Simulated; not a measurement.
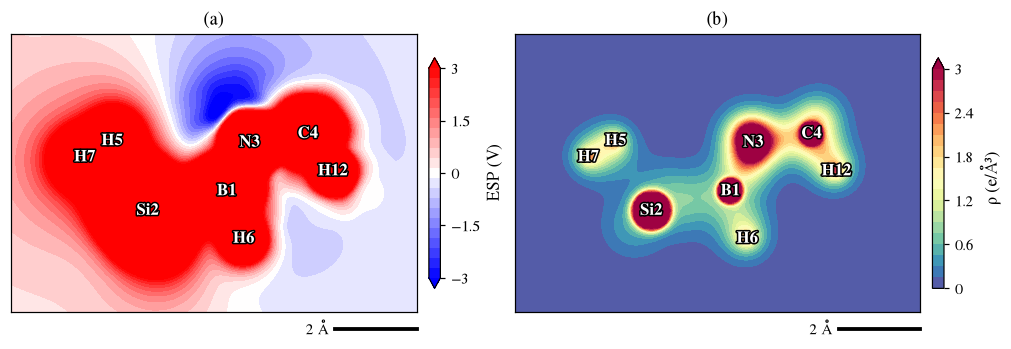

*CH$_{6}$BNSi···H$_{2}$. (a) molecular electrostatic potential; (b) total electron density on the plane of atoms Si2, B1 and H6.*

A transition-state structure; geometry: PBE0-D4/def2-TZVP.

These are results of RKS PBE0-D4/def2-TZVPP, not measurements.

```yaml
atoms:
  - { symbol: B, position_ang: [-0.4525, 0.0215, 0.2704] }
  - { symbol: Si, position_ang: [1.0026, -0.4172, 1.5462] }
  - { symbol: N, position_ang: [-0.3943, 0.2552, -1.0307] }
  - { symbol: C, position_ang: [-1.5304, 0.5595, -1.8472] }
  - { symbol: H, position_ang: [2.5713, -0.4629, 0.4324] }
  - { symbol: H, position_ang: [-1.3636, -0.0130, 1.1088] }
  - { symbol: H, position_ang: [2.9688, -0.6480, 1.0777] }
  - { symbol: H, position_ang: [1.5297, 0.5237, 2.5784] }
  - { symbol: H, position_ang: [1.1716, -1.7611, 2.1744] }
  - { symbol: H, position_ang: [-1.6228, -0.1790, -2.6531] }
  - { symbol: H, position_ang: [-1.3881, 1.5262, -2.3453] }
  - { symbol: H, position_ang: [-2.4920, 0.5953, -1.3119] }
```

Question: Read the bonding off the picture.

Answer: Atoms in the plane: B, Si, N, C and H. Si2···H5 (1.92 Å): the density falls to about 0.31 e/Å³ on the way. B–N (1.32 Å): the density is about 2.3 e/Å³ at the midpoint. C–N (1.43 Å): the density is about 2 e/Å³ at the midpoint. Si–B (1.98 Å): ρ is about 0.75 e/Å³ halfway. H–H (0.78 Å): the density is about 1.6 e/Å³ at the midpoint. Outside the dense part of the complex the potential is most negative (−3.7 V) near N3.

The PBE0-D4/def2-TZVPP run behind this (12 atoms in its input) took 9 s (wall time) on 4 threads of AMD EPYC. Command: `dft run in.yaml --threads 4 --pin off --events-out ev --progress --plain --max-ram 9574MiB`. The host was shared with other jobs. The program was a development build.
